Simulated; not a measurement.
**SmHf3As: what a guessed cell relaxes into**

Where does this trial cell of SmHf3As go when cell and atoms are let free?

Method: DFT PBE, scalar-relativistic, plane waves, PAW; 4f electrons in the core of a trivalent norm-conserving potential.

### Step 1. The starting structure

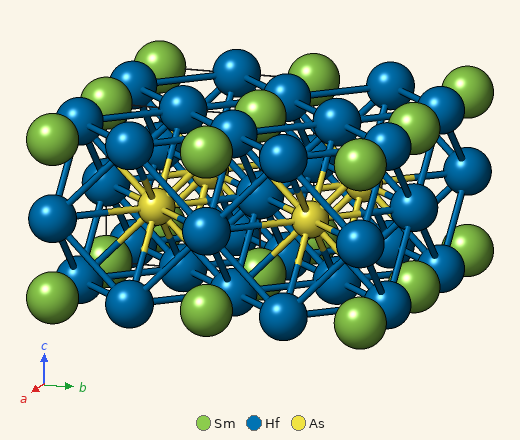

Start, viewed slightly off an axis; samarium green, hafnium blue, arsenic yellow. 2×2×1 cells are drawn. Atoms on the faces are drawn again on the opposite ones.

As a file:

```cif
data_structure
_symmetry_space_group_name_H-M 'P 1'
_symmetry_Int_Tables_number 1
_cell_length_a 4.5066
_cell_length_b 4.5066
_cell_length_c 4.5066
_cell_angle_alpha 90.000
_cell_angle_beta 90.000
_cell_angle_gamma 90.000
_cell_volume 91.53
loop_
_atom_site_label
_atom_site_type_symbol
_atom_site_fract_x
_atom_site_fract_y
_atom_site_fract_z
_atom_site_occupancy
Sm1 Sm 0.00000 0.00000 0.00000 1
Hf1 Hf 0.50000 0.00000 0.00000 1
Hf2 Hf 0.00000 0.50000 0.00000 1
Hf3 Hf 0.00000 0.00000 0.50000 1
As1 As 0.50000 0.50000 0.50000 1
```

A structure generator made this guess: species swapped into a database cell of SrTiO3 (Pm-3m, No. 221), with As on the Sr sites, Sm on the Ti sites and Hf on the O sites. Its size is a rough estimate.

### Step 2. The guess as it stands, on a coarse mesh

Input file input.yaml:

```yaml
crystal:
  lattice:
    - [4.50657962, 0.0, 0.0]
    - [0.0, 4.50657962, 0.0]
    - [0.0, 0.0, 4.50657962]
  atoms:
    - { symbol: Sm, position: [0.0, 0.0, 0.0] }
    - { symbol: Hf, position: [0.5, 0.0, 0.0] }
    - { symbol: Hf, position: [0.0, 0.5, 0.0] }
    - { symbol: Hf, position: [0.0, 0.0, 0.5] }
    - { symbol: As, position: [0.5, 0.5, 0.5] }
basis:
  ecutwfc: 690
kpoints:
  mp_grid: { grid: [4, 4, 4] }
hamiltonian:
  xc: pbe
  pseudopotentials:
    kind: paw
    paw: { Sm: "pseudopotentials/pbe/nc/lanthanide_3plus/Sm.nc.paw" }
scf:
  occupations: { method: gaussian, width: 0.1 }
  lower_state_search: "off"
output:
  forces: true
  stress: true
  eigenvalues: true
```

On the command line:

```sh
dft run input.yaml --threads 1 --pin off --max-ram 2560MiB --backend cpu --events-out ev --progress --plain --runs-dir out
```

The log of the run, cut to the lines that bear on the results:

```text
Warning: RAYON_NUM_THREADS=1 ignored (pool sized by the plan → 1); use --threads N
Sm: read from a norm-conserving record beside PAW files; such a site has no one-centre terms, and under a hybrid no exact exchange with its core (scaled_semilocal), whatever hamiltonian.pseudopotentials.frozen_core_exchange says
[...]
Pseudopotentials: kind: paw
Pseudopotential: Sm, nc, valence charge 11, recommended cutoff 680.284656 eV (normal), <dir>
Pseudopotential: Hf, paw, valence charge 26, recommended cutoff 420 eV (normal), Hf.paw
Pseudopotential: As, paw, valence charge 15, recommended cutoff 420 eV (normal), As.paw
Functional definition: PBE
[...]
Crystal: 5 atoms, lattice volume = 91.525 Å³
[...]
SCF converged after 11 iterations
Free energy (F): -53097.495285 eV
[...]
E sigma→0 (E₀):  -53097.487806 eV
Entropy (-TS):   -0.014959 eV (-2.992 meV/atom)
Fermi energy:    21.489411 eV
[...]
--- Forces (eV/Å), atoms counted from 1 ---
  atom   1  Sm    -0.00000000     0.00000000     0.00000000
  atom   2  Hf     0.00000000    -0.00000000    -0.00000000
  atom   3  Hf     0.00000000     0.00000000    -0.00000000
  atom   4  Hf     0.00000000     0.00000000     0.00000000
  atom   5  As     0.00000000    -0.00000000    -0.00000000
[...]
--- Stress (GPa, compression-positive) ---
       49.566703       0.000000       0.000000
        0.000000      49.566703       0.000000
        0.000000       0.000000      49.566703
  P = ⅓ Tr σ = 49.5667 GPa (495.667 kbar)
--- Band table (eV; the first three rows and the last of 10) ---
[...]
```

Wall time 8.3 s (1 thread of Arm Neoverse V2, shared host); peak memory 0.44 GiB.

From the probe: pressure 49.6 GPa, largest force 0.00 eV/Å, gap on this mesh none (metal). A guess like this is first relaxed loosely on the coarse mesh.

[end of part 1 of 3]
